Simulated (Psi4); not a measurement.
**Energy and gradient calculation, with input and output: BSiH₃ClO (charge +1)**

The run: energy and gradient calculation of BSiH₃ClO, charge +1. Method and program: BLYP/cc-pVDZ, RKS (Psi4 1.11).

The geometry is that of the parent species in another charge or spin state. The geometry comes from this level: PBE0-D4/def2-TZVP.

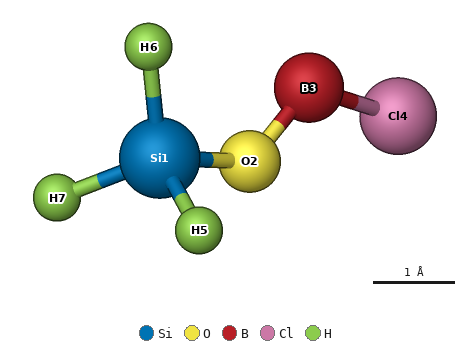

*The input geometry (ball-and-stick view, seen at a tilt; atoms are numbered from 1 in the order of the input).*

### Key numbers

| quantity | value |
| --- | --- |
| outcome | converged |
| total energy | −851.286704 hartree |
| basis functions | 79 |
| largest force | 5.212 eV/Å |
| HOMO | −12.97 eV |
| LUMO | −11.20 eV |
| hardware | 1 thread of AMD EPYC (Zen 3), 32 GiB of memory available, shared host |
| wall time | 34 s |
| peak memory | 1.2 GiB |

### Input (job.py)
```python
import psi4

psi4.set_memory('2200 MB')
psi4.set_num_threads(1)
psi4.set_output_file('run.log', False)

m = psi4.geometry("""
1 1
Si
O 1 1.667081
B 2 1.324393 1 133.86115
Cl 3 1.747065 2 123.47715 1 -179.8049
H 1 1.479746 2 107.12332 3 -121.62942
H 1 1.481626 5 110.93089 2 -119.91879
H 1 1.479782 5 110.62371 6 -123.52434
symmetry c1
""")

psi4.set_options({
    'basis': 'cc-pVDZ',
    'puream': True,
    'e_convergence': 1e-09,
    'd_convergence': 1e-08,
    'scf_type': 'pk',
    'dft_radial_points': 99,
    'dft_spherical_points': 590,
})

result, w = psi4.gradient("blyp", return_wfn=True)
psi4.oeprop(w, "DIPOLE", "MAYER_INDICES", "WIBERG_LOWDIN_INDICES", title="BLYP")
print('gradient / Eh bohr^-1')
print(result.np.round(6))
print(f'energy = {w.energy():.10f} Eh')
```

Launched with:
```bash
python job.py
```

### Output
```
[-0.00009423  0.07019604 -0.07020578]
 [ 0.00029499 -0.09521    -0.03474445]
 [-0.00015969  0.03448392  0.02460527]
 [-0.00506466 -0.00219111 -0.0037431 ]
 [-0.00010166  0.00622001 -0.00427735]
 [ 0.00518101 -0.00201358 -0.00377675]]

    h
    h
    h

    -----------------------------------------------------------------------

    Memory:     2.0 GiB
    Threads:    1
                ecpint, einsums, f̶o̶r̶t̶e̶, gauxc, gcp, g̶d̶m̶a̶, geometric, g̶p̶u̶_̶d̶f̶c̶c̶,
                i̶n̶t̶e̶g̶r̶a̶t̶o̶r̶x̶x̶, i̶p̶i̶, libefp, m̶d̶i̶, m̶p̶2̶d̶, m̶r̶c̶c̶, ooo,
                o̶p̶e̶n̶f̶e̶r̶m̶i̶o̶n̶p̶s̶i̶4̶, pcmsolver, p̶s̶i̶4̶f̶o̶c̶k̶c̶i̶, p̶s̶i̶x̶a̶s̶,
                p̶y̶e̶i̶n̶s̶u̶m̶s̶, r̶e̶s̶p̶, s̶i̶m̶i̶n̶t̶, s̶n̶s̶m̶p̶2̶,
                v̶2̶r̶d̶m̶_̶c̶a̶s̶s̶c̶f̶

gradient() will perform analytic gradient computation.

   => Loading Basis Set <=

    Name: CC-PVDZ
    Role: ORBITAL
    Keyword: BASIS

         ---------------------------------------------------------
                                   SCF
                              RKS Reference
                        1 Threads,   2098 MiB Core
         ---------------------------------------------------------

  ==> Geometry <==

    Molecular point group: c1
    Full point group: C1

    Geometry (in Angstrom), charge = 1, multiplicity = 1:

       Center              X                  Y                   Z               Mass
    ------------   -----------------  -----------------  -----------------  -----------------
         SI           0.001862563070     0.353293921755    -2.196447072263    27.976926534650
         O            0.001862563070     0.353293921755    -0.529366072263    15.994914619570
         B            0.001862563070    -0.601621394919     0.388323176028    11.009305360000
         CL          -0.003099520107    -0.286728438202     2.106768379625    34.968852682000
         H            1.205954699481     1.094908889419    -2.632127679230     1.007825032230
         H            0.027139115481    -1.039821300511    -2.700239368020     1.007825032230
         H           -1.227159442676     1.051269089262    -2.634728194899     1.007825032230

  Running in c1 symmetry.

  Rotational constants: A =      1.64038  B =      0.05122  C =      0.05056 [cm^-1]
  Rotational constants: A =  49177.25324  B =   1535.63577  C =   1515.79275 [MHz]
  Nuclear repulsion =  174.532044236239756

  Charge       = 1
  Multiplicity = 1
  Electrons    = 46
  Nalpha       = 23
  Nbeta        = 23

  ==> Algorithm <==

  SCF Algorithm Type is PK.
  DIIS enabled.
  MOM disabled.
  Fractional occupation disabled.
  Guess Type is SAD.
  Energy threshold   = 1.00e-09
  Density threshold  = 1.00e-08
  Integral threshold = 1.00e-12

  ==> Primary Basis <==

  Basis Set: CC-PVDZ
    Blend: CC-PVDZ
    Number of shells: 37
    Number of basis functions: 79
    Number of Cartesian functions: 83
    Spherical Harmonics?: true
    Max angular momentum: 2

  ==> DFT Potential <==

   => LibXC <=

    Version 7.1.2

   => Composite Functional: BLYP <=

    BLYP GGA Exchange-Correlation Functional

    Deriv               =              1
    GGA                 =           TRUE
    Meta                =          FALSE

    Exchange Hybrid     =          FALSE
    MP2 Hybrid          =          FALSE

   => Exchange Functionals <=

    1.0000     XC_GGA_X_B88

   => Correlation Functionals <=

    1.0000     XC_GGA_C_LYP

   => LibXC Density Thresholds  <==

    XC_GGA_C_LYP:  1.00E-14
    XC_GGA_X_B88:  1.00E-15

   => Molecular Quadrature <=

    Radial Scheme          =       TREUTLER
    Pruning Scheme         =           NONE
    Nuclear Scheme         =       TREUTLER

    Blocking Scheme        =         OCTREE
    BS radius alpha        =              1
    Pruning alpha          =              1
    Radial Points          =             99
    Spherical Points       =            590
    Total Points           =         386021
    Total Blocks           =           2844
    Max Points             =            256
    Max Functions          =             79
    Weights Tolerance      =       1.00E-15

  ==> Integral Setup <==

  Using in-core PK algorithm.
   Calculation information:
      Number of atoms:                   7
      Number of AO shells:              37
      Number of primitives:            159
      Number of atomic orbitals:        83
      Number of basis functions:        79

      Integral cutoff                 1.00e-12
      Number of threads:                 1

  Performing in-core PK
  Using 9988760 doubles for integral storage.
  We computed 225555 shell quartets total.
  Whereas there are 247456 unique shell quartets.

  ==> DiskJK: Disk-Based J/K Matrices <==

    J tasked:                  Yes
    K tasked:                   No
    wK tasked:                  No
    Memory [MiB]:              825
    Schwarz Cutoff:          1E-12

  Cached 100.0% of DFT collocation blocks in 0.731 [GiB].

  Minimum eigenvalue in the overlap matrix is 1.1605082202E-02.
  Reciprocal condition number of the overlap matrix is 2.7750276508E-03.
    Using symmetric orthogonalization.

  ==> Pre-Iterations <==

  SCF Guess: Superposition of Atomic Densities via on-the-fly atomic UHF (no occupation information).

   -------------------------
    Irrep   Nso     Nmo
   -------------------------
     A         79      79
   -------------------------
    Total      79      79
   -------------------------

  ==> Iterations <==

                        Total Energy        Delta E     RMS |[F,P]|

   @RKS iter SAD:  -851.23623573849557   -8.51236e+02   0.00000e+00
   @RKS iter   1:  -851.08352134366680    1.52714e-01   8.72774e-03 DIIS/ADIIS
   @RKS iter   2:  -848.38908909446070    2.69443e+00   2.83565e-02 DIIS/ADIIS
   @RKS iter   3:  -851.26953836658447   -2.88045e+00   2.27349e-03 DIIS/ADIIS
   @RKS iter   4:  -851.28256367162726   -1.30253e-02   1.04032e-03 DIIS/ADIIS
   @RKS iter   5:  -851.28582799284538   -3.26432e-03   4.72178e-04 DIIS/ADIIS
   @RKS iter   6:  -851.28659761288532   -7.69620e-04   1.71163e-04 DIIS/ADIIS
   @RKS iter   7:  -851.28669572067872   -9.81078e-05   5.04056e-05 DIIS
   @RKS iter   8:  -851.28670395821541   -8.23754e-06   8.64734e-06 DIIS
   @RKS iter   9:  -851.28670416710588   -2.08890e-07   1.28297e-06 DIIS
   @RKS iter  10:  -851.28670417314095   -6.03507e-09   2.17381e-07 DIIS
   @RKS iter  11:  -851.28670417328453   -1.43586e-10   7.17180e-08 DIIS
   @RKS iter  12:  -851.28670417330659   -2.20552e-11   5.81609e-09 DIIS
  Energy and wave function converged.

  ==> Post-Iterations <==

   Electrons on quadrature grid:
      Ntotal   =   45.9999991097 ; deviation = -8.903e-07

    Orbital Energies [Eh]
    ---------------------

    Doubly Occupied:

       1A   -101.021574     2A    -65.718185     3A    -19.101849
       4A     -9.449347     5A     -7.282079     6A     -7.271891
       7A     -7.271340     8A     -6.949572     9A     -5.286078
      10A     -3.709572    11A     -3.702486    12A     -3.702109
      13A     -1.214608    14A     -1.016903    15A     -0.789812
      16A     -0.660054    17A     -0.650993    18A     -0.623537
      19A     -0.602730    20A     -0.538270    21A     -0.531055
      22A     -0.484598    23A     -0.476787

    Virtual:

      24A     -0.411490    25A     -0.300546    26A     -0.193864
      27A     -0.143557    28A     -0.132843    29A     -0.126350
      30A     -0.099320    31A     -0.052951    32A     -0.022859
      33A      0.029456    34A      0.031159    35A      0.065958
      36A      0.082214    37A      0.120517    38A      0.143930
      39A      0.157602    40A      0.162795    41A      0.228634
      42A      0.244392    43A      0.250372    44A      0.256716
      45A      0.299560    46A      0.315390    47A      0.345989
      48A      0.352014    49A      0.386001    50A      0.416490
      51A      0.451597    52A      0.543118    53A      0.549061
      54A      0.579582    55A      0.617455    56A      0.630701
      57A      0.682512    58A      0.781331    59A      0.796324
      60A      0.831647    61A      0.859820    62A      0.940700
      63A      1.002194    64A      1.022823    65A      1.174497
      66A      1.178038    67A      1.232513    68A      1.336749
      69A      1.429473    70A      1.451988    71A      1.545567
      72A      1.629924    73A      1.741205    74A      1.747364
      75A      2.308649    76A      2.396409    77A      2.473146
      78A      2.670436    79A      2.870246

    Final Occupation by Irrep:
              A
    DOCC [    23 ]
    NA   [    23 ]
    NB   [    23 ]

  @RKS Final Energy:  -851.28670417330659

   => Energetics <=

    Nuclear Repulsion Energy =            174.5320442362397557
    One-Electron Energy =               -1510.8416470630625099
    Two-Electron Energy =                 547.6213748986807559
    DFT Exchange-Correlation Energy =     -62.5984762451645551
    Empirical Dispersion Energy =           0.0000000000000000
    VV10 Nonlocal Energy =                  0.0000000000000000
    Total Energy =                       -851.2867041733065889

Computation Completed

Properties will be evaluated at   0.000000,   0.000000,   0.000000 [a0]

Properties computed using the SCF density matrix

 Multipole Moments:

 ------------------------------------------------------------------------------------
     Multipole            Electronic (a.u.)      Nuclear  (a.u.)        Total (a.u.)
 ------------------------------------------------------------------------------------

 L = 1.  Multiply by 2.5417464519 to convert [e a0] to [Debye]
 Dipole X            :         -0.0047863            0.0066740            0.0018877
 Dipole Y            :         -2.5368703            1.8827956           -0.6540747
 Dipole Z            :          9.5782934           -9.8182696           -0.2399762
 Magnitude           :                                                    0.6967107

 ------------------------------------------------------------------------------------

	total time  =         17 seconds =       0.28 minutes

         ------------------------------------------------------------
                                   SCF GRAD
         ------------------------------------------------------------

  ==> Geometry <==

    Molecular point group: c1
    Full point group: C1

    Geometry (in Angstrom), charge = 1, multiplicity = 1:

       Center              X                  Y                   Z               Mass
    ------------   -----------------  -----------------  -----------------  -----------------
         SI           0.001862563070     0.353293921755    -2.196447072263    27.976926534650
         O            0.001862563070     0.353293921755    -0.529366072263    15.994914619570
         B            0.001862563070    -0.601621394919     0.388323176028    11.009305360000
         CL          -0.003099520107    -0.286728438202     2.106768379625    34.968852682000
         H            1.205954699481     1.094908889419    -2.632127679230     1.007825032230
         H            0.027139115481    -1.039821300511    -2.700239368020     1.007825032230
         H           -1.227159442676     1.051269089262    -2.634728194899     1.007825032230

  Nuclear repulsion =  174.532044236239756

  ==> Basis Set <==

  Basis Set: CC-PVDZ
    Blend: CC-PVDZ
    Number of shells: 37
    Number of basis functions: 79
    Number of Cartesian functions: 83
    Spherical Harmonics?: true
    Max angular momentum: 2

  ==> DirectJKGrad: Integral-Direct SCF Gradients <==

    Gradient:                    1
    J tasked:                  Yes
    K tasked:                   No
    wK tasked:                  No
    Integrals threads:           1
    Schwarz Cutoff:          1E-12

  ==> DFT Potential <==

   => LibXC <=

    Version 7.1.2

   => Composite Functional: BLYP <=

    BLYP GGA Exchange-Correlation Functional

    Deriv               =              1
    GGA                 =           TRUE
    Meta                =          FALSE

    Exchange Hybrid     =          FALSE
    MP2 Hybrid          =          FALSE

   => Exchange Functionals <=

    1.0000     XC_GGA_X_B88

   => Correlation Functionals <=

    1.0000     XC_GGA_C_LYP

   => LibXC Density Thresholds  <==

    XC_GGA_C_LYP:  1.00E-14
    XC_GGA_X_B88:  1.00E-15

   => Molecular Quadrature <=

    Radial Scheme          =       TREUTLER
    Pruning Scheme         =           NONE
    Nuclear Scheme         =       TREUTLER

    Blocking Scheme        =         OCTREE
    BS radius alpha        =              1
    Pruning alpha          =              1
    Radial Points          =             99
    Spherical Points       =            590
    Total Points           =         386021
    Total Blocks           =           2844
    Max Points             =            256
    Max Functions          =             79
    Weights Tolerance      =       1.00E-15

  -Total Gradient:
     Atom            X                  Y                   Z
    ------   -----------------  -----------------  -----------------
       1       -0.000055086844    -0.011470076197     0.092129618430
       2       -0.000094226447     0.070196039962    -0.070205778340
       3        0.000294986018    -0.095210002418    -0.034744454825
       4       -0.000159692048     0.034483921672     0.024605268832
       5       -0.005064655721    -0.002191113299    -0.003743104184
       6       -0.000101659074     0.006220012357    -0.004277349323
       7        0.005181014796    -0.002013576518    -0.003776754538

	total time  =         15 seconds =       0.25 minutes

Properties will be evaluated at   0.000000,   0.000000,   0.000000 [a0]

Properties computed using the BLYP density matrix

 Multipole Moments:

 ------------------------------------------------------------------------------------
     Multipole            Electronic (a.u.)      Nuclear  (a.u.)        Total (a.u.)
 ------------------------------------------------------------------------------------

 L = 1.  Multiply by 2.5417464519 to convert [e a0] to [Debye]
 Dipole X            :         -0.0047863            0.0066740            0.0018877
 Dipole Y            :         -2.5368703            1.8827956           -0.6540747
 Dipole Z            :          9.5782934           -9.8182696           -0.2399762
 Magnitude           :                                                    0.6967107

 ------------------------------------------------------------------------------------

  Mayer Bond Indices:

  Irrep: 1 Size: 7 x 7

                 1                   2                   3                   4                   5

    1     0.00000000000000     0.82561351147792     0.05466915032349     0.00709128736634     0.95317262738824
    2     0.82561351147792     0.00000000000000     1.82074852107826     0.08080655746344     0.00077533708422
    3     0.05466915032349     1.82074852107826     0.00000000000000     1.64575171689335     0.01155529960869
    4     0.00709128736634     0.08080655746344     1.64575171689335     0.00000000000000     0.00282216603760
    5     0.95317262738824     0.00077533708422     0.01155529960869     0.00282216603760     0.00000000000000
    6     0.94428263122372     0.00421180871536     0.00907462793097     0.00201621928935     0.00751651022530
    7     0.95287889192802     0.00079875155877     0.01151062981892     0.00284494442582     0.00657356621870

                 6                   7

    1     0.94428263122372     0.95287889192802
    2     0.00421180871536     0.00079875155877
    3     0.00907462793097     0.01151062981892
    4     0.00201621928935     0.00284494442582
    5     0.00751651022530     0.00657356621870
    6     0.00000000000000     0.00757630108346
    7     0.00757630108346     0.00000000000000

  Atomic Valences:

 #  #
 Irrep: 1
      1:    3.737708099707732
      2:    2.732954487377977
      3:    3.553309945653683
      4:    1.741332891475899
      5:    0.982415506562760
      6:    0.974678098468158
      7:    0.982183085033697

  Wiberg Bond Indices using Orthogonal Lowdin Orbitals:

  Irrep: 1 Size: 7 x 7

                 1                   2                   3                   4                   5

    1     0.00000000000000     1.08700347726072     0.16107799385003     0.02282864459786     0.98707195325018
    2     1.08700347726072     0.00000000000000     2.09521116530802     0.12434634201558     0.01491066743692
    3     0.16107799385003     2.09521116530802     0.00000000000000     2.07201046603347     0.01463801795001
    4     0.02282864459786     0.12434634201558     2.07201046603347     0.00000000000000     0.00209078176066
    5     0.98707195325018     0.01491066743692     0.01463801795001     0.00209078176066     0.00000000000000
    6     0.97844175735421     0.01704613163327     0.02200027121073     0.00229837094795     0.01515020707236
    7     0.98697729800642     0.01491453916664     0.01468992528480     0.00211872397959     0.01501747632124

                 6                   7

    1     0.97844175735421     0.98697729800642
    2     0.01704613163327     0.01491453916664
    3     0.02200027121073     0.01468992528480
    4     0.00229837094795     0.00211872397959
    5     0.01515020707236     0.01501747632124
    6     0.00000000000000     0.01516813141158
    7     0.01516813141158     0.00000000000000

  Atomic Valences:

 #  #
 Irrep: 1
      1:    4.223401124319421
      2:    3.353432322821150
      3:    4.379627839637060
      4:    2.225693329335120
      5:    1.048879103791368
      6:    1.050104869630096
      7:    1.048886094170266
```

### Standard output
```
gradient / Eh bohr^-1
[[-5.5000e-05 -1.1470e-02  9.2130e-02]
 [-9.4000e-05  7.0196e-02 -7.0206e-02]
 [ 2.9500e-04 -9.5210e-02 -3.4744e-02]
 [-1.6000e-04  3.4484e-02  2.4605e-02]
 [-5.0650e-03 -2.1910e-03 -3.7430e-03]
 [-1.0200e-04  6.2200e-03 -4.2770e-03]
 [ 5.1810e-03 -2.0140e-03 -3.7770e-03]]
energy = -851.2867041733 Eh
```

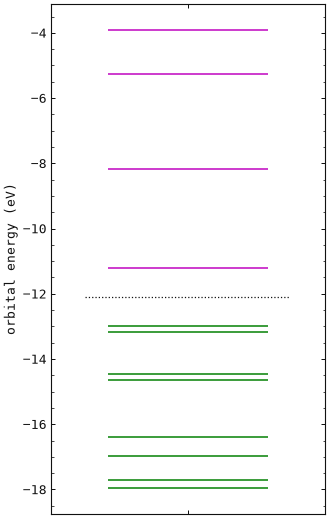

*Orbital energies near the frontier; the dotted line parts filled from empty levels, and levels within 0.02 eV of each other stand side by side.*

Highest filled −12.97 eV, lowest empty −11.20 eV, 1.77 eV apart.
